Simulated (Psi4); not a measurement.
**Single-point calculation of SiHBrClO**

System: SiHBrClO, multiplicity 2, SMILES O[Si](Cl)Br.
Method: HF/def2-TZVP, UHF (Psi4 1.11).

The geometry comes from this level: PBE0-D4/def2-TZVP.

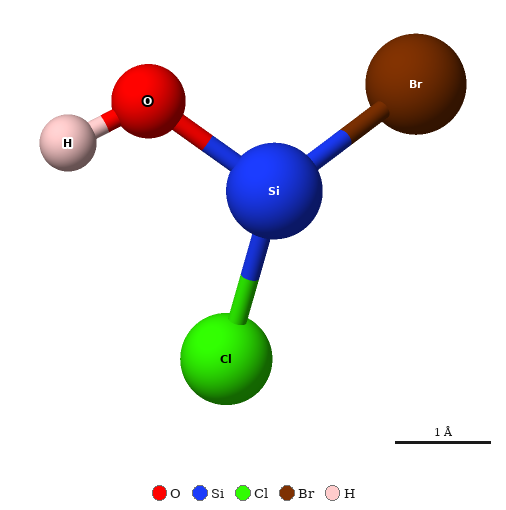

*The structure (ball-and-stick view, seen at a tilt).*

Bond lengths as drawn: Br–Si 2.22 Å, Cl–Si 2.06 Å, H–O 0.96 Å and O–Si 1.63 Å.

The input (calc.in):
```
memory 1600 MB

molecule system {
  0 2
  O      0.582400     0.855200    -0.667700
  Si    -0.211800     0.137700     0.566000
  Cl    -1.682500    -1.093300    -0.190400
  Br     1.283500    -1.027400     1.711800
  H      0.078300     1.054200    -1.461100
  symmetry c1
}

set basis def2-TZVP
set reference uhf
set scf_type df
set guess gwh

energy('hf')
print_variables()
```

Run as:
```bash
psi4 -i calc.in -o calc.out -n 1
```

Output:
```
Psi4 1.11 release

   => Loading Basis Set <=

    Name: DEF2-TZVP
    Role: ORBITAL
    Keyword: BASIS

         ---------------------------------------------------------
                                   SCF
                              UHF Reference
                        1 Threads,   1525 MiB Core
         ---------------------------------------------------------

  ==> Geometry <==

    Molecular point group: c1
    Full point group: C1

    Geometry (in Angstrom), charge = 0, multiplicity = 2:

       Center              X                  Y                   Z               Mass
    ------------   -----------------  -----------------  -----------------  -----------------
         O            0.293318749024     1.489180088805    -1.499320556121    15.994914619570
         SI          -0.500881250976     0.771680088805    -0.265620556121    27.976926534650
         CL          -1.971581250976    -0.459319911195    -1.022020556121    34.968852682000
         BR           0.994418749024    -0.393419911195     0.880179443879    78.918337600000
         H           -0.210781250976     1.688180088805    -2.292720556121     1.007825032230

  Running in c1 symmetry.

  Rotational constants: A =      0.15569  B =      0.04981  C =      0.03929 [cm^-1]
  Rotational constants: A =   4667.49147  B =   1493.14479  C =   1177.89880 [MHz]
  Nuclear repulsion =  390.455039153259690

  Charge       = 0
  Multiplicity = 2
  Electrons    = 75
  Nalpha       = 38
  Nbeta        = 37

  ==> Algorithm <==

  SCF Algorithm Type is DF.
  DIIS enabled.
  MOM disabled.
  Fractional occupation disabled.
  Guess Type is GWH.
  Energy threshold   = 1.00e-06
  Density threshold  = 1.00e-06
  Integral threshold = 1.00e-12

  ==> Primary Basis <==

  Basis Set: DEF2-TZVP
    Blend: DEF2-TZVP
    Number of shells: 57
    Number of basis functions: 159
    Number of Cartesian functions: 181
    Spherical Harmonics?: true
    Max angular momentum: 3

   => Loading Basis Set <=

    Name: (DEF2-TZVP AUX)
    Role: JKFIT
    Keyword: DF_BASIS_SCF

  ==> Integral Setup <==

  DFHelper Memory: AOs need 0.119 GiB; user supplied 1.118 GiB.
  SCF_SUBTYPE=INCORE selected. In-core MEM_DF algorithm will be used.
  Using in-core AOs.

  ==> MemDFJK: Density-Fitted J/K Matrices <==

    J tasked:                   Yes
    K tasked:                   Yes
    wK tasked:                   No
    Memory [MiB]:              1144
    Algorithm:                 Core
    Schwarz Cutoff:           1E-12
    Mask sparsity (%):       5.8463
    Fitting Condition:        1E-10

   => Auxiliary Basis Set <=

  Basis Set: (DEF2-TZVP AUX)
    Blend: DEF2-UNIVERSAL-JKFIT
    Number of shells: 167
    Number of basis functions: 617
    Number of Cartesian functions: 794
    Spherical Harmonics?: true
    Max angular momentum: 5

  Minimum eigenvalue in the overlap matrix is 2.9288833810E-03.
  Reciprocal condition number of the overlap matrix is 5.4258933204E-04.
    Using symmetric orthogonalization.

  ==> Pre-Iterations <==

  SCF Guess: Generalized Wolfsberg-Helmholtz applied to core Hamiltonian.

   -------------------------------------------------------
    Irrep   Nso     Nmo     Nalpha   Nbeta   Ndocc  Nsocc
   -------------------------------------------------------
     A        159     159      38      37      37       1
   -------------------------------------------------------
    Total     159     159      38      37      37       1
   -------------------------------------------------------

  ==> Iterations <==

                           Total Energy        Delta E     RMS |[F,P]|

   @DF-UHF iter   1: -3341.07820564866006   -3.34108e+03   2.46171e-01 ADIIS
   @DF-UHF iter   2: -3364.04068843657433   -2.29625e+01   4.17860e-02 ADIIS/DIIS
   @DF-UHF iter   3: -3336.64134897752001    2.73993e+01   4.68060e-02 ADIIS/DIIS
   @DF-UHF iter   4: -3383.37022376656978   -4.67289e+01   2.85155e-02 ADIIS/DIIS
   @DF-UHF iter   5: -3385.58457762700755   -2.21435e+00   2.06609e-02 ADIIS/DIIS
   @DF-UHF iter   6: -3396.10578134260595   -1.05212e+01   4.54795e-03 ADIIS/DIIS
   @DF-UHF iter   7: -3396.41296547715683   -3.07184e-01   1.90493e-03 ADIIS/DIIS
   @DF-UHF iter   8: -3396.46265461438634   -4.96891e-02   4.63219e-04 ADIIS/DIIS
   @DF-UHF iter   9: -3396.46866584012423   -6.01123e-03   1.88860e-04 ADIIS/DIIS
   @DF-UHF iter  10: -3396.46996439787790   -1.29856e-03   7.94435e-05 DIIS
   @DF-UHF iter  11: -3396.47027062045981   -3.06223e-04   2.91650e-05 DIIS
   @DF-UHF iter  12: -3396.47032138317718   -5.07627e-05   1.41500e-05 DIIS
   @DF-UHF iter  13: -3396.47033650112326   -1.51179e-05   5.56715e-06 DIIS
   @DF-UHF iter  14: -3396.47033890442890   -2.40331e-06   1.72659e-06 DIIS
   @DF-UHF iter  15: -3396.47033905223043   -1.47802e-07   6.30193e-07 DIIS
  Energy and wave function converged.

  ==> Post-Iterations <==

   @Spin Contamination Metric:   6.144750838E-03
   @S^2 Expected:                7.500000000E-01
   @S^2 Observed:                7.561447508E-01
   @S   Expected:                5.000000000E-01
   @S   Observed:                5.000000000E-01

    Orbital Energies [Eh]
    ---------------------

    Alpha Occupied:

       1A   -490.026245     2A   -104.845104     3A    -68.886251
       4A    -65.169027     5A    -58.524375     6A    -58.523008
       7A    -58.522916     8A    -20.596050     9A    -10.574767
      10A     -9.843155    11A     -8.043090    12A     -8.040119
      13A     -8.039932    14A     -7.454765    15A     -7.449206
      16A     -7.448851    17A     -6.226620    18A     -4.336327
      19A     -4.329781    20A     -4.329307    21A     -3.195480
      22A     -3.193318    23A     -3.193039    24A     -3.187560
      25A     -3.187557    26A     -1.385853    27A     -1.119764
      28A     -1.029541    29A     -0.777367    30A     -0.661899
      31A     -0.593308    32A     -0.584510    33A     -0.531951
      34A     -0.502917    35A     -0.487740    36A     -0.443812
      37A     -0.434487    38A     -0.357932

    Alpha Virtual:

      39A      0.114658    40A      0.134430    41A      0.143160
      42A      0.179786    43A      0.240817    44A      0.256257
      45A      0.274532    46A      0.298303    47A      0.311154
      48A      0.334786    49A      0.354748    50A      0.372554
      51A      0.392093    52A      0.415231    53A      0.425827
      54A      0.451855    55A      0.491848    56A      0.493685
      57A      0.518690    58A      0.540198    59A      0.574453
      60A      0.587792    61A      0.639086    62A      0.640574
      63A      0.660446    64A      0.678142    65A      0.712560
      66A      0.723898    67A      0.771202    68A      0.786636
      69A      0.817133    70A      0.831726    71A      0.878433
      72A      0.922170    73A      1.094967    74A      1.152150
      75A      1.169722    76A      1.171325    77A      1.201848
      78A      1.212381    79A      1.243152    80A      1.323434
      81A      1.327318    82A      1.340785    83A      1.373165
      84A      1.400268    85A      1.406191    86A      1.486899
      87A      1.509487    88A      1.603159    89A      1.603453
      90A      1.631207    91A      1.660059    92A      1.704265
      93A      1.720132    94A      1.806643    95A      1.811118
      96A      1.822650    97A      1.829194    98A      1.855627
      99A      1.878006   100A      1.899499   101A      1.904029
     102A      1.918716   103A      1.995221   104A      2.070304
     105A      2.106827   106A      2.112939   107A      2.128766
     108A      2.171029   109A      2.196259   110A      2.211751
     111A      2.248994   112A      2.263736   113A      2.313559
     114A      2.398425   115A      2.405783   116A      2.432340
     117A      2.476458   118A      2.488503   119A      2.519124
     120A      2.548942   121A      2.562284   122A      2.593251
     123A      2.647760   124A      2.682875   125A      2.807597
     126A      2.871993   127A      3.056856   128A      3.117587
     129A      3.176064   130A      3.288947   131A      3.762132
     132A      4.176148   133A      4.441450   134A      4.449247
     135A      4.508401   136A      4.531071   137A      4.624102
     138A      5.558609   139A      5.564655   140A      5.599683
     141A      5.639040   142A      5.840839   143A      5.877770
     144A      6.618054   145A      6.662945   146A      6.819158
     147A      6.901587   148A      7.000723   149A      7.047375
     150A      7.097156   151A      7.365478   152A      7.486389
     153A      8.056278   154A     11.165715   155A     11.491531
     156A     11.503599   157A     11.964807   158A     25.641170
     159A     45.005438

    Beta Occupied:

       1A   -490.025587     2A   -104.843633     3A    -68.879469
       4A    -65.168631     5A    -58.523080     6A    -58.522707
       7A    -58.522436     8A    -20.591790     9A    -10.573281
      10A     -9.841831    11A     -8.039519    12A     -8.039171
      13A     -8.037462    14A     -7.451494    15A     -7.448462
      16A     -7.448060    17A     -6.215766    18A     -4.325613
      19A     -4.325153    20A     -4.316778    21A     -3.194268
      22A     -3.192130    23A     -3.192029    24A     -3.187233
      25A     -3.187232    26A     -1.373955    27A     -1.108652
      28A     -1.017479    29A     -0.762864    30A     -0.641568
      31A     -0.573752    32A     -0.558501    33A     -0.512977
      34A     -0.488049    35A     -0.483254    36A     -0.435059
      37A     -0.431848

    Beta Virtual:

      38A      0.030861    39A      0.128041    40A      0.152451
      41A      0.166160    42A      0.192455    43A      0.247701
      44A      0.277134    45A      0.288193    46A      0.313311
      47A      0.316153    48A      0.358639    49A      0.366693
      50A      0.391345    51A      0.396260    52A      0.420784
      53A      0.431773    54A      0.466269    55A      0.501224
      56A      0.506076    57A      0.522548    58A      0.552705
      59A      0.578702    60A      0.607815    61A      0.644087
      62A      0.651615    63A      0.673171    64A      0.686984
      65A      0.717550    66A      0.732039    67A      0.780411
      68A      0.797263    69A      0.832272    70A      0.842353
      71A      0.885316    72A      0.927805    73A      1.099442
      74A      1.157321    75A      1.175986    76A      1.185972
      77A      1.219867    78A      1.235024    79A      1.261254
      80A      1.336600    81A      1.340538    82A      1.353608
      83A      1.387752    84A      1.410989    85A      1.425467
      86A      1.508575    87A      1.531203    88A      1.606016
      89A      1.606237    90A      1.637215    91A      1.667336
      92A      1.712282    93A      1.726691    94A      1.808481
      95A      1.814322    96A      1.828071    97A      1.833172
      98A      1.860270    99A      1.885673   100A      1.903167
     101A      1.906934   102A      1.922602   103A      1.999392
     104A      2.074956   105A      2.110014   106A      2.116033
     107A      2.133808   108A      2.174789   109A      2.201177
     110A      2.216675   111A      2.253293   112A      2.269027
     113A      2.318821   114A      2.400317   115A      2.408301
     116A      2.434742   117A      2.482072   118A      2.492101
     119A      2.521907   120A      2.552466   121A      2.564086
     122A      2.597083   123A      2.650975   124A      2.685149
     125A      2.812751   126A      2.875487   127A      3.059156
     128A      3.125848   129A      3.181171   130A      3.291797
     131A      3.768075   132A      4.178020   133A      4.442338
     134A      4.450401   135A      4.511157   136A      4.532996
     137A      4.626590   138A      5.561475   139A      5.567780
     140A      5.604218   141A      5.643316   142A      5.843073
     143A      5.880193   144A      6.633408   145A      6.667957
     146A      6.823495   147A      6.906651   148A      7.006755
     149A      7.055445   150A      7.101880   151A      7.371320
     152A      7.489078   153A      8.058232   154A     11.175905
     155A     11.493428   156A     11.504397   157A     11.969745
     158A     25.643118   159A     45.007923

    Final Occupation by Irrep:
              A
    DOCC [    37 ]
    SOCC [     1 ]
    NA   [    38 ]
    NB   [    37 ]

  @DF-UHF Final Energy: -3396.47033905223043

   => Energetics <=

    Nuclear Repulsion Energy =            390.4550391532596905
    One-Electron Energy =               -5502.2932753673885600
    Two-Electron Energy =                1715.3678971618987816
    Total Energy =                      -3396.4703390522304289

  UHF NO Occupations:
  HONO-2 :   36  A 1.9995054
  HONO-1 :   37  A 1.9979728
  HONO-0 :   38  A 1.0000000
  LUNO+0 :   39  A 0.0020272
  LUNO+1 :   40  A 0.0004946
  LUNO+2 :   41  A 0.0003372
  LUNO+3 :   42  A 0.0000503

Computation Completed

Properties will be evaluated at   0.000000,   0.000000,   0.000000 [a0]

Properties computed using the SCF density matrix

 Multipole Moments:

 ------------------------------------------------------------------------------------
     Multipole            Electronic (a.u.)      Nuclear  (a.u.)        Total (a.u.)
 ------------------------------------------------------------------------------------

 L = 1.  Multiply by 2.5417464519 to convert [e a0] to [Debye]
 Dipole X            :          6.3903386           -6.7818374           -0.3914988
 Dipole Y            :         -4.8260929            5.3422683            0.5161755
 Dipole Z            :          8.2091242           -8.6436861           -0.4345619
 Magnitude           :                                                    0.7800977

 ------------------------------------------------------------------------------------

	total time  =          4 seconds =       0.07 minutes

  Variable Map:
  ----------------------------------------------------------------------------
  "CURRENT ENERGY"           =>   -3396.470339052230
  "CURRENT REFERENCE ENERGY" =>   -3396.470339052230
  "DD SOLVATION ENERGY"      =>       0.000000000000
  "HF KINETIC ENERGY"        =>    3396.338353297563
  "HF POTENTIAL ENERGY"      =>   -6792.808692349794
  "HF TOTAL ENERGY"          =>   -3396.470339052230
  "HF VIRIAL RATIO"          =>       2.000038861191
  "NUCLEAR REPULSION ENERGY" =>     390.455039153260
  "ONE-ELECTRON ENERGY"      =>   -5502.293275367389
  "PCM POLARIZATION ENERGY"  =>       0.000000000000
  "PE ENERGY"                =>       0.000000000000
  "SCF ITERATION ENERGY"     =>   -3396.470339052230
  "SCF ITERATIONS"           =>      15.000000000000
  "SCF TOTAL ENERGY"         =>   -3396.470339052230
  "TWO-ELECTRON ENERGY"      =>    1715.367897161899

  Array Variable Map:
  ----------------------------------------------------------------------------
  "CURRENT DIPOLE"           =>      -0.391498818600 ... -0.434561919888 1 by 3
  "SCF DIPOLE"               =>      -0.391498818600 ... -0.434561919888 1 by 3
  "SCF TOTAL ENERGIES"       =>   -3341.078205648660 ... -3396.470339052230 1 by 15

    Psi4 run time: 0:00:04.73
```

Summary:

```json
{"quantity": "outcome", "value": "converged"}
{"quantity": "total energy", "value": "−3396.470339 hartree"}
{"quantity": "basis functions", "value": "159"}
{"quantity": "⟨S²⟩", "value": "0.756"}
{"quantity": "dipole moment", "value": "1.98 D"}
{"quantity": "hardware", "value": "1 thread of Intel Xeon @ 2.50GHz (Skylake/Cascade Lake), 16 GiB of memory available, shared host"}
{"quantity": "wall time", "value": "6.3 s"}
{"quantity": "peak memory", "value": "0.34 GiB"}
```
